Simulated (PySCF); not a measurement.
**Zr²⁺: atomic calculation**

Zr²⁺, configuration 1s2 2s2 2p6 3s2 3p6 3d10 4s2 4p6 4d1 5p1, multiplicity 3. Computed at this level: unrestricted PBE0, x2c-TZVPPall, spin-free X2C-1e, Gaussian nucleus (PySCF).

**Input**
```python
from pyscf import gto, scf, dft, mp, cc
import basis_set_exchange as bse
mol = gto.M(atom="Zr 0 0 0", charge=2, spin=2, symmetry="D2h",
            basis=gto.basis.parse(bse.get_basis("x2c-TZVPPall", elements=["Zr"], fmt="nwchem")),
            nucmod="G")
mf = dft.UKS(mol, xc="PBE0").sfx2c1e()
mf.irrep_nelec = {'Ag': (6, 6), 'B1g': (2, 1), 'B2g': (1, 1), 'B3g': (1, 1), 'B1u': (4, 3), 'B2u': (3, 3), 'B3u': (3, 3)}
mf.kernel()
```

The script is an equivalent of what the driver set up; the driver started from orbitals of its own, so the log can be shorter than this script's would be, and it computed the properties (radii, ⟨L²⟩, response) afterwards. It held the occupations shell by shell, which the script's counts by irreducible representation don't always enforce.

Hardware: 1 CPU thread, shared host.

**Output (extracts)**
```
damping factor = 0
level_shift factor = 0
DIIS = <class 'pyscf.scf.diis.CDIIS'>
diis_start_cycle = 1
diis_space = 10
diis_damp = 0
SCF conv_tol = 1e-09
SCF conv_tol_grad = None
number electrons alpha = 20  beta = 18
XC functionals = PBE0
    C. Adamo and V. Barone.,  J. Chem. Phys. 110, 6158 (1999)
    M. Ernzerhof and G. E. Scuseria.,  J. Chem. Phys. 110, 5029 (1999)
cycle= 1 E= -3596.94660469334  delta_E= -0.00674  |g|= 0.0397  |ddm|= 0.15
cycle= 2 E= -3596.9467341266  delta_E= -0.000129  |g|= 0.0144  |ddm|= 0.0191
cycle= 3 E= -3596.94674736531  delta_E= -1.32e-05  |g|= 0.00142  |ddm|= 0.00446
cycle= 4 E= -3596.94674786891  delta_E= -5.04e-07  |g|= 0.000256  |ddm|= 0.00179
cycle= 5 E= -3596.9467479019  delta_E= -3.3e-08  |g|= 1.36e-05  |ddm|= 0.000422
cycle= 6 E= -3596.9467479022  delta_E= -3.04e-10  |g|= 1.11e-06  |ddm|= 4.02e-05
converged SCF energy = -3596.9467479022  <S^2> = 2.0007776  2S+1 = 3.0005184
```

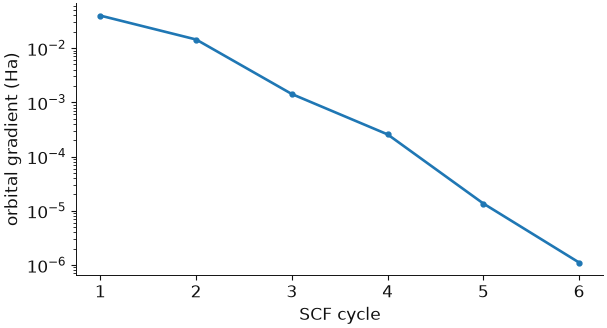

Fig. 1: Convergence: orbital gradient against the SCF cycle. The residual falls at every step. It goes from 0.040 to 1.1×10⁻⁶ in 6 steps.

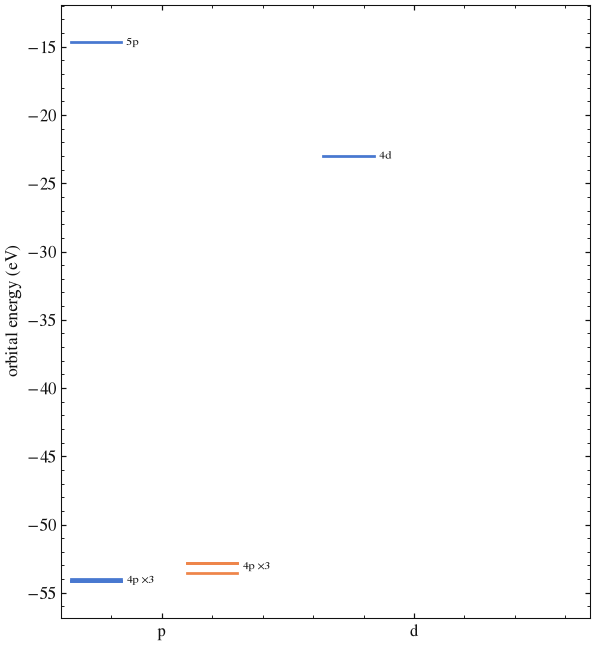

Fig. 2: Orbital energies of the mean field, from the top down to −54.1 eV, by angular momentum, α spin at the left of each column and β at the right; ×n counts the orbitals under one label. Empty levels that the record names by l alone aren't drawn. The highest filled orbital is 5p α at −14.7 eV, the lowest empty one d α at −19.6 eV.

**Key numbers**

- outcome: converged
- total energy: −3596.9467 hartree
- ⟨S²⟩: 2.001
- ⟨L²⟩: 8.02
- SCF iterations: 6
- CPU time: 2.1 s (integrals apart)

**Remarks**

The driver held the occupations shell by shell, and empty d and s levels lie below the filled 5p. This is not the ground configuration of the species. ⟨L²⟩ departs from that of the intended term, so the determinant mixes terms.
